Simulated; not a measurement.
# GeBr2: a trial structure relaxed, part 2 of 3

Aim: relax a trial structure of GeBr2 and see where it ends.

DFT PBE, scalar-relativistic, plane waves, PAW.

## 3. Rough relaxation on the coarse mesh

File input.yaml:

```yaml
crystal:
  lattice:
    - [3.49227617, 0.0, 0.0]
    - [0.0, 3.49227617, 0.0]
    - [0.0, 0.0, 7.52855168]
  atoms:
    - { symbol: Ge, position: [0.0, 0.0, 0.0] }
    - { symbol: Br, position: [0.0, 0.5, 0.5] }
    - { symbol: Br, position: [0.5, 0.0, 0.5] }
basis:
  ecutwfc: 420
kpoints:
  mp_grid: { grid: [6, 6, 2] }
hamiltonian:
  xc: pbe
scf:
  occupations: { method: gaussian, width: 0.1 }
  lower_state_search: "off"
output:
  forces: true
  stress: true
  eigenvalues: true
relax:
  adjacent_minimum: "off"
  f_tol: 0.04
  max_steps: 70
  cell: { stress_tol: 0.4 }
```

The run is started by

```bash
> dft run input.yaml --threads 1 --pin off --max-ram 2560MiB --backend cpu --events-out ev --progress --plain --runs-dir out
```

Log:

```text
Warning: RAYON_NUM_THREADS=1 ignored (pool sized by the plan → 1); use --threads N
Engine: dft, x86_64-unknown-linux-gnu
Pseudopotentials: kind: paw
Pseudopotential: Ge, paw, valence charge 14, recommended cutoff 420 eV (normal), Ge.paw
Pseudopotential: Br, paw, valence charge 7, recommended cutoff 420 eV (normal), Br.paw
Functional definition: PBE
  parameter kappa = 0.804
  parameter beta = 0.06672455060314922
  exchange = pbe_x(kappa = kappa, mu = beta*pi^2/3)
  correlation = pbe_c(beta = beta)
Crystal: 3 atoms, lattice volume = 91.818 Å³
Basis set: ecut = 420 eV, 1781 PW (Γ), exchange–correlation on 48×48×108 points (8 copies of the dense FFT grid, shifted against one another)
Bands: 18, of which v1, the nominal top of the filled ones, is band 14 counted from 1 (13 counted from 0)
Symmetry: 16 space group operations
Space group: P4/mmm (ITA 123), of the structure as read, at distance tolerance 4.5e-5 Å
k-points: 20 of 72
Non-local potential: Ge, projectors of the file, l = 0: 2, l = 1: 2, l = 2: 3, l = 3: 1
Non-local potential: Br, projectors of the file, l = 0: 2, l = 1: 2, l = 2: 2
PAW form: soft (Blöchl's): semilocal exchange-correlation on the pseudo side does not see the compensation charge
PAW one-centre angular grid: Ge, 590 points (default); XC on 64 Gauss nodes
PAW one-centre angular grid: Br, 110 points (default); XC on 64 Gauss nodes
Initial density: superposition of atomic densities (neutral atoms: chi_scale 0, normalization atom), corrected by the library's trained network
Initial wavefunctions: pseudopotential atomic-orbital guess
Functional: x = pbe(κ = 0.804, μ = 0.2195149727645171), c = pbe(β = 0.06672455060314922)
SCF iter   1: F=—  HF=-9857.021800 eV  |F-HF|=—  |Δ(HF+E_count)|=         —  Δρ=7.98e-3  dr2=4.06e-1  ethr=1.77e-3  ⟨swp⟩=6.0  Hψ=1919  notcnv=0
preconditioner: auto → LDOS  [insulator: Δε(μ)=0.106 eV  Ē_g=7.430 eV  σ=0.100 eV  W_gap=0.54  n_scr=16 (ndim 8)  ℏωp=14.8 eV  f_vac=0.028  D(μ)=2.56/eV (n_scr^D=16)  ε∞_Penn≈4.9  β→1.0]
SCF iter   2: F=—  HF=-9857.295412 eV  |F-HF|=—  |Δ(HF+E_count)|=   2.74e-1  Δρ=2.07e-2  dr2=2.54e0  ethr=1.45e-3  ⟨swp⟩=2.6  Hψ=712  notcnv=0  recentre
SCF iter   3: F=—  HF=-9856.985007 eV  |F-HF|=—  |Δ(HF+E_count)|=   3.10e-1  Δρ=2.64e-3  dr2=4.61e-2  ethr=1.45e-3  ⟨swp⟩=2.0  Hψ=573  notcnv=0
SCF iter   4: F=—  HF=-9856.983624 eV  |F-HF|=—  |Δ(HF+E_count)|=   1.38e-3  Δρ=1.00e-3  dr2=7.27e-3  ethr=1.64e-4  ⟨swp⟩=1.1  Hψ=489  notcnv=0
SCF iter   5: F=—  HF=-9856.983409 eV  |F-HF|=—  |Δ(HF+E_count)|=   2.16e-4  Δρ=3.48e-4  dr2=5.84e-4  ethr=2.60e-5  ⟨swp⟩=1.2  Hψ=364  notcnv=0  defer=1
SCF iter   6: F=—  HF=-9856.983390 eV  |F-HF|=—  |Δ(HF+E_count)|=   1.83e-5  Δρ=8.80e-5  dr2=1.48e-5  ethr=2.08e-6  ⟨swp⟩=1.5  Hψ=375  notcnv=0  defer=1
SCF iter   7: F=—  HF=-9856.983398 eV  |F-HF|=—  |Δ(HF+E_count)|=   7.80e-6  Δρ=5.92e-5  dr2=1.25e-5  ethr=5.30e-8  ⟨swp⟩=2.1  Hψ=636  notcnv=0  defer=1
SCF iter   8: F=—  HF=-9856.983398 eV  |F-HF|=—  |Δ(HF+E_count)|=   5.03e-7  Δρ=4.75e-5  dr2=1.23e-5  ethr=4.47e-8  ⟨swp⟩=1.0  Hψ=358  notcnv=0  defer=1
SCF iter   9: F=—  HF=-9856.983397 eV  |F-HF|=—  |Δ(HF+E_count)|=   6.22e-7  Δρ=1.17e-5  dr2=6.90e-7  ethr=4.39e-8  ⟨swp⟩=1.0  Hψ=358  notcnv=0  defer=1
SCF iter  10: F=—  HF=-9856.983397 eV  |F-HF|=—  |Δ(HF+E_count)|=   3.56e-8  Δρ=3.80e-6  dr2=1.01e-7  ethr=2.46e-9  ⟨swp⟩=1.1  Hψ=362  notcnv=0  defer=1
SCF iter  11: F=-9856.983397 eV  HF=-9856.983397 eV  |F-HF|=1.22e-9  |Δ(HF+E_count)|=   4.97e-9  Δρ=4.69e-7  dr2=1.35e-9  ethr=3.57e-10  ⟨swp⟩=4.3  Hψ=1074  notcnv=0
SCF 1 converged in 11 iterations: F = -9856.983397 eV  dr2 = 1.35e-9
relax step   1: F+E_penalty+E_count = -9856.98339706 eV  Δ(F+E_penalty+E_count) = +0.000e0 eV  max|allowed force component| = 1.893e-29 eV/Å  Δτ_max = 0.0000 Å  P = +14.262 GPa  Ω = 91.818 Å³  (11 SCF iters, dr2 threshold 1.00e-7 eV, accepted)
Crystal: 3 atoms, lattice volume = 100.834 Å³
Basis set: ecut = 420 eV, 1961 PW (Γ), exchange–correlation on 48×48×108 points (8 copies of the dense FFT grid, shifted against one another)
Initial density: handed on by an earlier stage of this run
Initial wavefunctions: those handed on with the density
SCF iter   1: F=—  HF=-9858.258699 eV  |F-HF|=—  |Δ(HF+E_count)|=         —  Δρ=1.59e-2  dr2=2.31e0  ethr=3.10e-3  ⟨swp⟩=6.1  Hψ=1866  notcnv=0
preconditioner: auto → LDOS  [metal: Δε(μ)=0.073 eV  Ē_g=6.928 eV  σ=0.100 eV  W_gap=0.36  n_scr=16 (ndim 8)  ℏωp=13.9 eV  f_vac=0.040  D(μ)=2.90/eV (n_scr^D=16)  β→1.0]
SCF iter   2: F=—  HF=-9857.978120 eV  |F-HF|=—  |Δ(HF+E_count)|=   2.81e-1  Δρ=1.09e-2  dr2=9.38e-1  ethr=3.10e-3  ⟨swp⟩=1.5  Hψ=536  notcnv=0  defer=1
SCF iter   3: F=—  HF=-9857.958167 eV  |F-HF|=—  |Δ(HF+E_count)|=   2.00e-2  Δρ=1.10e-2  dr2=7.78e-1  ethr=3.10e-3  ⟨swp⟩=2.1  Hψ=474  notcnv=0  defer=1
SCF iter   4: F=—  HF=-9857.899779 eV  |F-HF|=—  |Δ(HF+E_count)|=   5.84e-2  Δρ=3.86e-3  dr2=1.05e-1  ethr=2.78e-3  ⟨swp⟩=1.2  Hψ=524  notcnv=0
SCF iter   5: F=—  HF=-9857.889031 eV  |F-HF|=—  |Δ(HF+E_count)|=   1.07e-2  Δρ=8.65e-4  dr2=2.29e-3  ethr=3.74e-4  ⟨swp⟩=1.8  Hψ=496  notcnv=0
SCF iter   6: F=—  HF=-9857.888905 eV  |F-HF|=—  |Δ(HF+E_count)|=   1.26e-4  Δρ=2.92e-4  dr2=1.19e-4  ethr=8.18e-6  ⟨swp⟩=1.6  Hψ=553  notcnv=0
SCF iter   7: F=—  HF=-9857.889043 eV  |F-HF|=—  |Δ(HF+E_count)|=   1.38e-4  Δρ=9.74e-5  dr2=2.08e-5  ethr=4.24e-7  ⟨swp⟩=2.1  Hψ=511  notcnv=0
SCF iter   8: F=—  HF=-9857.889052 eV  |F-HF|=—  |Δ(HF+E_count)|=   9.66e-6  Δρ=4.21e-5  dr2=6.29e-6  ethr=7.44e-8  ⟨swp⟩=2.2  Hψ=526  notcnv=0
SCF iter   9: F=—  HF=-9857.889053 eV  |F-HF|=—  |Δ(HF+E_count)|=   8.31e-7  Δρ=1.91e-5  dr2=1.37e-6  ethr=2.25e-8  ⟨swp⟩=1.2  Hψ=363  notcnv=0
SCF iter  10: F=-9857.889053 eV  HF=-9857.889053 eV  |F-HF|=2.50e-8  |Δ(HF+E_count)|=   1.32e-7  Δρ=4.20e-6  dr2=4.91e-8  ethr=1.07e-9  ⟨swp⟩=6.5  Hψ=1604  notcnv=0
SCF 2 converged in 10 iterations: F = -9857.889053 eV  dr2 = 4.91e-8
relax step   2: F+E_penalty+E_count = -9857.88905336 eV  Δ(F+E_penalty+E_count) = -9.057e-1 eV  max|allowed force component| = 1.489e-29 eV/Å  Δτ_max = 0.0000 Å  P = +6.994 GPa  Ω = 100.834 Å³  energy of the carried Pulay correction = -9.097e-4 eV  (10 SCF iters, dr2 threshold 3.00e-7 eV, accepted)
Crystal: 3 atoms, lattice volume = 109.010 Å³
Basis set: ecut = 420 eV, 2113 PW (Γ), exchange–correlation on 48×48×108 points (8 copies of the dense FFT grid, shifted against one another)
SCF iter   1: F=—  HF=-9858.547699 eV  |F-HF|=—  |Δ(HF+E_count)|=         —  Δρ=1.45e-2  dr2=1.94e0  ethr=3.10e-3  ⟨swp⟩=6.6  Hψ=1928  notcnv=0
preconditioner: auto → LDOS  [metal: Δε(μ)=0.017 eV  Ē_g=6.308 eV  σ=0.100 eV  W_gap=0.10  n_scr=16 (ndim 8)  ℏωp=13.3 eV  f_vac=0.050  D(μ)=4.88/eV (n_scr^D=38)  β→1.0]
SCF iter   2: F=—  HF=-9858.401515 eV  |F-HF|=—  |Δ(HF+E_count)|=   1.46e-1  Δρ=8.87e-3  dr2=6.51e-1  ethr=3.10e-3  ⟨swp⟩=1.3  Hψ=526  notcnv=0  defer=1
SCF iter   3: F=—  HF=-9858.324656 eV  |F-HF|=—  |Δ(HF+E_count)|=   7.69e-2  Δρ=2.97e-3  dr2=2.39e-2  ethr=2.32e-3  ⟨swp⟩=1.6  Hψ=375  notcnv=0  defer=1
SCF iter   4: F=—  HF=-9858.321062 eV  |F-HF|=—  |Δ(HF+E_count)|=   3.59e-3  Δρ=6.48e-4  dr2=3.95e-4  ethr=8.52e-5  ⟨swp⟩=2.6  Hψ=766  notcnv=0
SCF iter   5: F=—  HF=-9858.320916 eV  |F-HF|=—  |Δ(HF+E_count)|=   1.46e-4  Δρ=2.87e-4  dr2=3.39e-4  ethr=1.41e-6  ⟨swp⟩=2.0  Hψ=623  notcnv=0
SCF iter   6: F=—  HF=-9858.320936 eV  |F-HF|=—  |Δ(HF+E_count)|=   2.09e-5  Δρ=1.05e-4  dr2=1.81e-5  ethr=1.21e-6  ⟨swp⟩=1.7  Hψ=476  notcnv=0
SCF iter   7: F=—  HF=-9858.321084 eV  |F-HF|=—  |Δ(HF+E_count)|=   1.48e-4  Δρ=4.39e-5  dr2=2.87e-6  ethr=6.48e-8  ⟨swp⟩=2.4  Hψ=569  notcnv=0
SCF iter   8: F=-9858.321085 eV  HF=-9858.321085 eV  |F-HF|=1.78e-7  |Δ(HF+E_count)|=   9.62e-7  Δρ=1.03e-5  dr2=2.30e-7  ethr=1.07e-9  ⟨swp⟩=4.5  Hψ=1737  notcnv=0
SCF 3 converged in 8 iterations: F = -9858.321085 eV  dr2 = 2.30e-7
relax step   3: F+E_penalty+E_count = -9858.32108480 eV  Δ(F+E_penalty+E_count) = -4.320e-1 eV  max|allowed force component| = 7.428e-30 eV/Å  Δτ_max = 0.0000 Å  P = +2.223 GPa  Ω = 109.010 Å³  energy of the carried Pulay correction = -1.687e-3 eV  (8 SCF iters, dr2 threshold 3.00e-7 eV, accepted)
[... from here on, the SCF cycles and remarks between the steps are left out ...]
relax step   4: F+E_penalty+E_count = -9858.44469570 eV  Δ(F+E_penalty+E_count) = -1.236e-1 eV  max|allowed force component| = 9.006e-29 eV/Å  Δτ_max = 0.0000 Å  P = +0.240 GPa  Ω = 112.742 Å³  energy of the carried Pulay correction = -2.052e-3 eV  (9 SCF iters, dr2 threshold 3.00e-7 eV, accepted)
relax step   5: F+E_penalty+E_count = -9858.53413322 eV  Δ(F+E_penalty+E_count) = -8.944e-2 eV  max|allowed force component| = 1.167e-28 eV/Å  Δτ_max = 0.0000 Å  P = -0.565 GPa  Ω = 110.858 Å³  energy of the carried Pulay correction = -1.968e-3 eV  (7 SCF iters, dr2 threshold 3.00e-7 eV, accepted)
relax step   6: F+E_penalty+E_count = -9858.63385585 eV  Δ(F+E_penalty+E_count) = -9.972e-2 eV  max|allowed force component| = 6.574e-31 eV/Å  Δτ_max = 0.0000 Å  P = -0.691 GPa  Ω = 106.716 Å³  energy of the carried Pulay correction = -1.676e-3 eV  (7 SCF iters, dr2 threshold 3.00e-7 eV, accepted)
relax step   7: F+E_penalty+E_count = -9858.80025422 eV  Δ(F+E_penalty+E_count) = -1.664e-1 eV  max|allowed force component| = 1.913e-29 eV/Å  Δτ_max = 0.0000 Å  P = -0.575 GPa  Ω = 102.346 Å³  energy of the carried Pulay correction = -1.347e-3 eV  (7 SCF iters, dr2 threshold 3.00e-7 eV, accepted)
relax step   8: F+E_penalty+E_count = -9859.08865530 eV  Δ(F+E_penalty+E_count) = -2.884e-1 eV  max|allowed force component| = 2.223e-30 eV/Å  Δτ_max = 0.0000 Å  P = -0.567 GPa  Ω = 98.100 Å³  energy of the carried Pulay correction = -1.012e-3 eV  (7 SCF iters, dr2 threshold 3.00e-7 eV, accepted)
relax step   9: F+E_penalty+E_count = -9859.45707266 eV  Δ(F+E_penalty+E_count) = -3.684e-1 eV  max|allowed force component| = 3.254e-30 eV/Å  Δτ_max = 0.0000 Å  P = -0.524 GPa  Ω = 93.776 Å³  energy of the carried Pulay correction = -6.497e-4 eV  (6 SCF iters, dr2 threshold 3.00e-7 eV, accepted)
relax step  10: F+E_penalty+E_count = -9859.82700368 eV  Δ(F+E_penalty+E_count) = -3.699e-1 eV  max|allowed force component| = 7.889e-31 eV/Å  Δτ_max = 0.0000 Å  P = +0.200 GPa  Ω = 89.158 Å³  energy of the carried Pulay correction = -2.351e-4 eV  (6 SCF iters, dr2 threshold 3.00e-7 eV, accepted)
relax step  11: F+E_penalty+E_count = -9860.26425124 eV  Δ(F+E_penalty+E_count) = -4.372e-1 eV  max|allowed force component| = 4.996e-30 eV/Å  Δτ_max = 0.0000 Å  P = +0.935 GPa  Ω = 85.260 Å³  energy of the carried Pulay correction = +1.174e-4 eV  (7 SCF iters, dr2 threshold 3.00e-7 eV, accepted)
relax step  12: F+E_penalty+E_count = -9860.66041541 eV  Δ(F+E_penalty+E_count) = -3.962e-1 eV  max|allowed force component| = 7.770e-29 eV/Å  Δτ_max = 0.0000 Å  P = +2.656 GPa  Ω = 80.507 Å³  energy of the carried Pulay correction = +5.947e-4 eV  (7 SCF iters, dr2 threshold 3.00e-7 eV, accepted)
relax step  13: F+E_penalty+E_count = -9861.03100345 eV  Δ(F+E_penalty+E_count) = -3.706e-1 eV  max|allowed force component| = 6.377e-29 eV/Å  Δτ_max = 0.0000 Å  P = +3.424 GPa  Ω = 77.004 Å³  energy of the carried Pulay correction = +9.389e-4 eV  (8 SCF iters, dr2 threshold 3.00e-7 eV, accepted)
relax step  14: F+E_penalty+E_count = -9860.98929119 eV  Δ(F+E_penalty+E_count) = +4.171e-2 eV  max|allowed force component| = 3.879e-30 eV/Å  Δτ_max = 0.0000 Å  P = +2.476 GPa  Ω = 74.882 Å³  energy of the carried Pulay correction = +1.112e-3 eV  (6 SCF iters, dr2 threshold 3.00e-7 eV, rejected (line search))
relax step  15: F+E_penalty+E_count = -9861.11389287 eV  Δ(F+E_penalty+E_count) = -8.289e-2 eV  max|allowed force component| = 9.532e-31 eV/Å  Δτ_max = 0.0000 Å  P = +1.087 GPa  Ω = 78.337 Å³  energy of the carried Pulay correction = +7.485e-4 eV  (9 SCF iters, accepted)
relax step  16: F+E_penalty+E_count = -9861.12305672 eV  Δ(F+E_penalty+E_count) = -9.164e-3 eV  max|allowed force component| = 3.550e-30 eV/Å  Δτ_max = 0.0000 Å  P = -0.103 GPa  Ω = 79.085 Å³  energy of the carried Pulay correction = +6.462e-4 eV  (6 SCF iters, dr2 threshold 3.00e-7 eV, accepted)
relax step  17: F+E_penalty+E_count = -9861.49881973 eV  Δ(F+E_penalty+E_count) = -3.758e-1 eV  max|allowed force component| = 3.024e-30 eV/Å  Δτ_max = 0.0000 Å  P = +5.119 GPa  Ω = 79.085 Å³  stress off target by 7.71e0 GPa  SCF on the basis re-selected at this cell (its energy is not comparable with the rows above)  (8 SCF iters)
relax step  18: F+E_penalty+E_count = -9861.66579032 eV  Δ(F+E_penalty+E_count) = -1.670e-1 eV  max|allowed force component| = 3.648e-30 eV/Å  Δτ_max = 0.0000 Å  P = +2.812 GPa  Ω = 82.777 Å³  energy of the carried Pulay correction = -3.581e-4 eV  (6 SCF iters, dr2 threshold 3.00e-7 eV, accepted)
relax step  19: F+E_penalty+E_count = -9861.74209215 eV  Δ(F+E_penalty+E_count) = -7.630e-2 eV  max|allowed force component| = 1.183e-30 eV/Å  Δτ_max = 0.0000 Å  P = +0.438 GPa  Ω = 87.688 Å³  energy of the carried Pulay correction = -8.131e-4 eV  (6 SCF iters, dr2 threshold 3.00e-7 eV, accepted)
relax step  20: F+E_penalty+E_count = -9861.74440733 eV  Δ(F+E_penalty+E_count) = -2.315e-3 eV  max|allowed force component| = 7.691e-30 eV/Å  Δτ_max = 0.0000 Å  P = +0.062 GPa  Ω = 88.634 Å³  energy of the carried Pulay correction = -8.974e-4 eV  (5 SCF iters, dr2 threshold 3.00e-7 eV, accepted)
Basis set: ecut = 420 eV, 1713 PW (Γ), exchange–correlation on 72×72×54 points (8 copies of the dense FFT grid, shifted against one another)
iter 1 solved again at ethr=6.28e-7 eV; its pass at ethr=3.10e-3 eV (dr2=1.76e-4 eV) is discarded
SCF iter   1: F=—  HF=-9861.710467 eV  |F-HF|=—  |Δ(HF+E_count)|=         —  Δρ=1.53e-3  dr2=6.06e-5  ethr=6.28e-7  ⟨swp⟩=4.0  Hψ=2907  notcnv=0
preconditioner: auto → Resta (q_TF=auto, 2.252 Å⁻¹)  ε∞=4.5  [insulator: Δε(μ)=0.174 eV  Ē_g=8.936 eV  σ=0.100 eV  W_gap=0.78  n_scr=18 (ndim 8)  ℏωp=16.7 eV  f_vac=0.091  D(μ)=0.17/eV (n_scr^D=0)  ε∞_Penn≈4.5]
SCF iter   2: F=—  HF=-9861.734094 eV  |F-HF|=—  |Δ(HF+E_count)|=   2.36e-2  Δρ=7.71e-4  dr2=1.23e-5  ethr=2.16e-7  ⟨swp⟩=2.6  Hψ=616  notcnv=0
SCF iter   3: F=—  HF=-9861.745399 eV  |F-HF|=—  |Δ(HF+E_count)|=   1.13e-2  Δρ=1.21e-4  dr2=7.36e-7  ethr=4.40e-8  ⟨swp⟩=2.9  Hψ=608  notcnv=0
SCF iter   4: F=—  HF=-9861.745752 eV  |F-HF|=—  |Δ(HF+E_count)|=   3.52e-4  Δρ=8.55e-6  dr2=6.69e-8  ethr=2.63e-9  ⟨swp⟩=2.0  Hψ=503  notcnv=0
SCF iter   5: F=—  HF=-9861.745753 eV  |F-HF|=—  |Δ(HF+E_count)|=   8.56e-7  Δρ=3.65e-6  dr2=1.53e-8  ethr=2.39e-10  ⟨swp⟩=2.0  Hψ=625  notcnv=0
SCF iter   6: F=—  HF=-9861.745753 eV  |F-HF|=—  |Δ(HF+E_count)|=   2.17e-8  Δρ=1.25e-6  dr2=2.23e-9  ethr=5.45e-11  ⟨swp⟩=2.0  Hψ=603  notcnv=0
SCF iter   7: F=-9861.745753 eV  HF=-9861.745753 eV  |F-HF|=1.18e-10  |Δ(HF+E_count)|=   9.81e-9  Δρ=3.47e-7  dr2=2.23e-10  ethr=6.86e-12  ⟨swp⟩=6.2  Hψ=1490  notcnv=0
SCF 21 converged in 7 iterations: F = -9861.745753 eV  dr2 = 2.23e-10
relax step  21: F+E_penalty+E_count = -9861.74575274 eV  Δ(F+E_penalty+E_count) = -1.345e-3 eV  max|allowed force component| = 1.315e-29 eV/Å  Δτ_max = 0.0000 Å  P = +0.086 GPa  Ω = 88.634 Å³  stress off target by 1.18e-1 GPa  SCF on the basis re-selected at this cell (its energy is not comparable with the rows above)  (7 SCF iters)
basis re-selected at this cell: Δ(F+E_penalty+E_count) = -1.345e-3 eV, ΔP = +0.024 GPa vs the last step (what re-selecting the basis moved, of the pressure what is left beyond the Pulay correction that the steps carried, after the strain that the cell walked since its last selection, with what the two solves' SCF thresholds leave and, on support functions, any second-order correction that the steps lacked; it is no measure of the basis error at this ecutwfc). The dense FFT grid was sized anew with the basis: this SCF ran on 36×36×27 points, the steps before it on 32×32×27, so part of this shift can come from that change (see relax.cell in the input reference). This SCF's stress stands 1.18e-1 GPa from its target on what of the cell is left free (relax.cell.stress_tol is 4.00e-1 GPa) and its largest allowed force component is 1.31e-29 eV/Å (relax.f_tol is 4.00e-2 eV/Å): within both
SCF converged after 7 iterations
Free energy (F): -9861.745753 eV
Harris-Foulkes:  -9861.745753 eV  (|F-HF|=1.18e-10)
Internal energy: -9861.744901 eV  (E = F + TS)
E sigma→0 (E₀):  -9861.745327 eV
Entropy (-TS):   -0.000852 eV (-0.284 meV/atom)
Fermi energy:    4.190374 eV
--- Per-component energies (eV) ---
  E_band       = -241.457320
  E_kinetic    = 372.710461
  E_local      = -3249.351625  (includes V_loc(G=0)·N_el)
  E_nonlocal   = 552.284882
  E_hartree    = 1336.791760
  E_xc         = -601.856814
  E_vxc        = -267.828710  (∫ρ·V_xc dr)
  E_paw        = -6506.072328  (= ΣΔE_a)
  E_vpaw       = -322.855758  (= ΣTr[D̂ρ^β])
  E_aug_tail   = 0.000388  (compensation charges beyond the density's cutoff)
  E_ewald      = -1766.251624
  E_smearing   = -0.000852  (= −TS)
  E_closure    = -0.000000  (closes the sum)
  Σ components = -9861.745753   (vs F -9861.745753, Δ=0.00e0)
--- Forces (eV/Å), atoms counted from 1 ---
  atom   1  Ge    -0.00000000    -0.00000000     0.00000000
  atom   2  Br     0.00000000     0.00000000     0.00000000
  atom   3  Br     0.00000000    -0.00000000    -0.00000000
  max |Σ_I F_I| component: 3.35e-29 eV/Å
--- Stress (GPa, compression-positive) ---
        0.118373       0.000000      -0.000000
        0.000000       0.118373       0.000000
       -0.000000       0.000000       0.019875
  P = ⅓ Tr σ = 0.0855 GPa (0.855 kbar)
--- Band table (eV; the first three rows and the last of 20) ---
  k-point 0: bands = ["-21.5751", "-21.5744", "-21.5527", "-21.5508", "-21.5508", "-10.7976", "-9.6231", "-3.1229", "-0.0825", "-0.0825", "1.7094", "3.2034", "3.2292", "3.2292", "7.8920", "7.8920", "8.0578", "8.5249"]
  k-point 1: bands = ["-21.5744", "-21.5742", "-21.5536", "-21.5536", "-21.5447", "-10.3771", "-9.4238", "-4.1630", "0.9527", "0.9527", "1.4654", "2.4967", "3.5772", "3.5772", "3.6920", "4.5929", "4.5929", "11.8434"]
  k-point 2: bands = ["-21.5749", "-21.5745", "-21.5526", "-21.5508", "-21.5508", "-10.7216", "-9.6989", "-3.3851", "0.0138", "0.4155", "1.8087", "2.9886", "3.1171", "3.1294", "7.2313", "7.7735", "7.8951", "8.8427"]
  k-point 19: bands = ["-21.5744", "-21.5735", "-21.5542", "-21.5542", "-21.5444", "-9.8541", "-9.8541", "-3.4010", "-1.2961", "0.0562", "0.0562", "1.0382", "3.5096", "4.2738", "7.9954", "7.9954", "8.0720", "8.8552"]
--- Relaxed structure (19 steps of the walk, 18 accepted, 2 SCFs on fresh bases) ---
  F+E_penalty+E_count = -9861.74575274 eV   max|allowed force component| = 1.315e-29 eV/Å   (the final SCF, on the basis selected at the relaxed cell)
  cell:  # Å, volume = 88.6336 Å³
    - [4.844783913382953, -4.472607508337101e-34, 0.0]
    - [7.454345847228504e-34, 4.844783913382953, 0.0]
    - [0.0, 0.0, 3.7761510974839942]
  atoms:
    - { symbol: Ge, position: [-4.626028023259422e-34, -6.802091391548526e-35, 0.0] }
    - { symbol: Br, position: [2.608143433424832e-34, 0.49999999999999994, 0.5] }
    - { symbol: Br, position: [0.49999999999999994, 2.8892479245157294e-35, 0.5] }
```

Wall time 69 s (1 thread of Intel Xeon at 2.70GHz, shared host); peak memory 0.38 GiB.

The steps of the relaxation:

```
step  energy from step 1 (eV/cell)  largest force component (eV/Å)  pressure (GPa)  volume (Å³)
   1                        0.0000                          0.0000           14.26        91.82
   2                       -0.9057                          0.0000            6.99       100.83
   3                       -1.3377                          0.0000            2.22       109.01
   4                       -1.4613                          0.0000            0.24       112.74
   5                       -1.5507                          0.0000           -0.56       110.86
   6                       -1.6505                          0.0000           -0.69       106.72
   7                       -1.8169                          0.0000           -0.58       102.35
   8                       -2.1053                          0.0000           -0.57        98.10
   9                       -2.4737                          0.0000           -0.52        93.78
  10                       -2.8436                          0.0000            0.20        89.16
  11                       -3.2809                          0.0000            0.94        85.26
  12                       -3.6770                          0.0000            2.66        80.51
  13                       -4.0476                          0.0000            3.42        77.00
  14                       -4.0059                          0.0000            2.48        74.88
  15                       -4.1305                          0.0000            1.09        78.34
  16                       -4.1397                          0.0000           -0.10        79.09
  17                       -4.5154                          0.0000            5.12        79.09
  18                       -4.6824                          0.0000            2.81        82.78
  19                       -4.7587                          0.0000            0.44        87.69
  20                       -4.7610                          0.0000            0.06        88.63
  21                       -4.7624                          0.0000            0.09        88.63
```

Step 1 is the start. Steps 17, 21 each repeat the geometry before them on a plane-wave basis chosen anew, so the energy can jump there without any move. Step 14 was tried and not accepted.

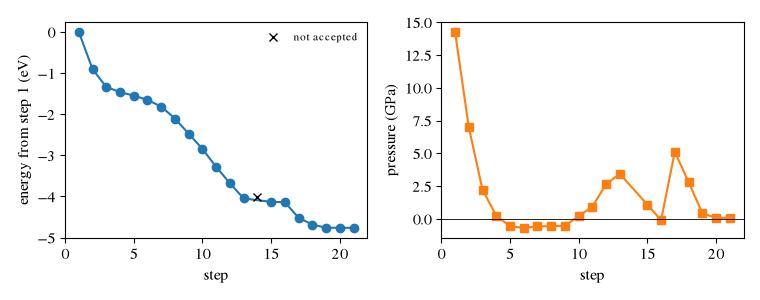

Energy and pressure along the relaxation.

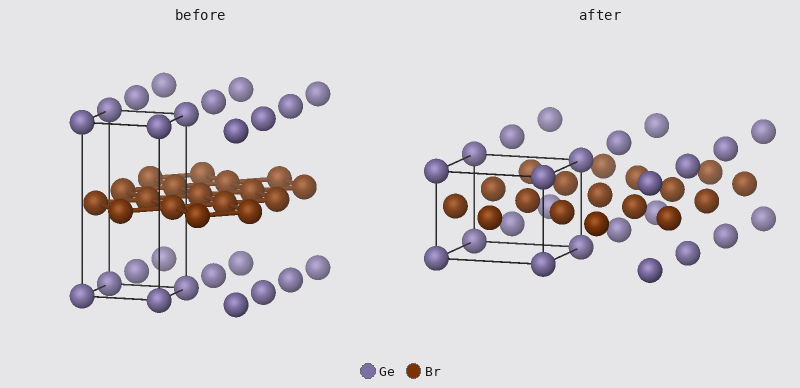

Before and after, at one scale.

|  | before | after | change |
| --- | --- | --- | --- |
| a (Å) | 3.492 | 4.845 | +38.7 % |
| b (Å) | 3.492 | 4.845 | +38.7 % |
| c (Å) | 7.529 | 3.776 | -49.8 % |
| volume (Å³/atom) | 30.61 | 29.54 | -3.5 % |
| shortest distance (Å) | 2.469 | 3.071 | +24.4 % |
| space group (0.01 Å) | P4/mmm | P4/mmm | same |

The run keeps the 16 symmetry operations of the start, so it could not have lowered the symmetry.

(Part 2 of 3 ends here.)
